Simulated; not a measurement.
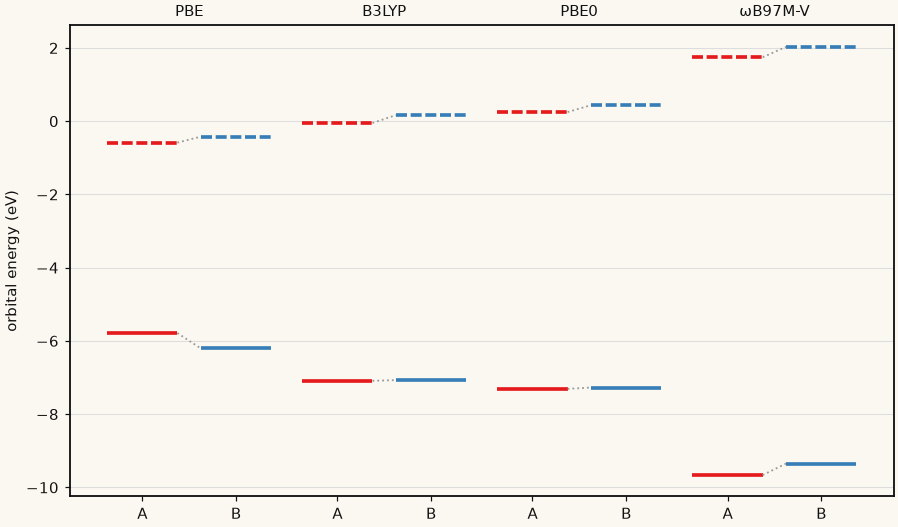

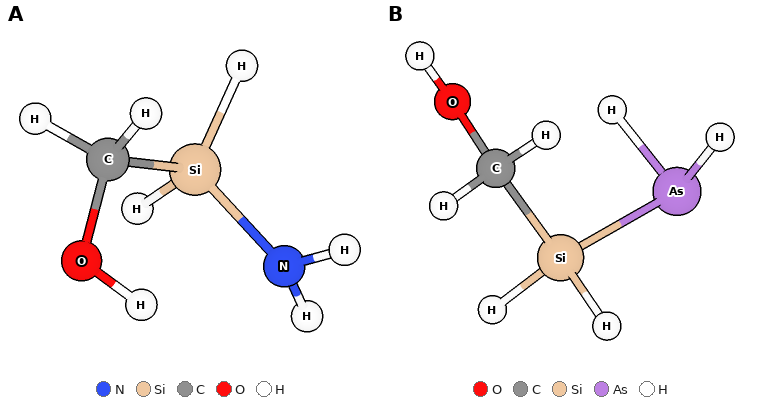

One change: A, CH₇NOSi (SMILES N[SiH2]CO), becomes B, CH₇AsOSi (SMILES OC[SiH2][AsH2]). NH₂ on Si is replaced by AsH₂. HOMO (solid) and LUMO (dashed) computed in def2-TZVPP at PBE0-D4/def2-TZVP geometries, both minima by their frequencies, gas phase. Empty levels above zero depend strongly on the basis.

What does the change do to HOMO and LUMO?

Answer. PBE: the HOMO falls by 0.42 eV, the LUMO rises by 0.16 eV, and the separation goes from 5.20 to 5.78 eV. B3LYP: the HOMO rises by 0.02 eV, the LUMO rises by 0.21 eV, and the separation goes from 7.04 to 7.24 eV. PBE0: the HOMO rises by 0.04 eV, the LUMO rises by 0.19 eV, and the separation goes from 7.56 to 7.71 eV. ωB97M-V: the HOMO rises by 0.31 eV, the LUMO rises by 0.28 eV, and the separation goes from 11.41 to 11.38 eV.

Do the functionals agree on the effect?

Answer. Not on every direction; the HOMO shift lies between −0.42 and 0.31 eV and the LUMO shift between 0.16 and 0.28 eV, while the separations themselves differ by up to 6.2 eV between functionals.

Known limits of this run: one conformer of each flexible molecule.
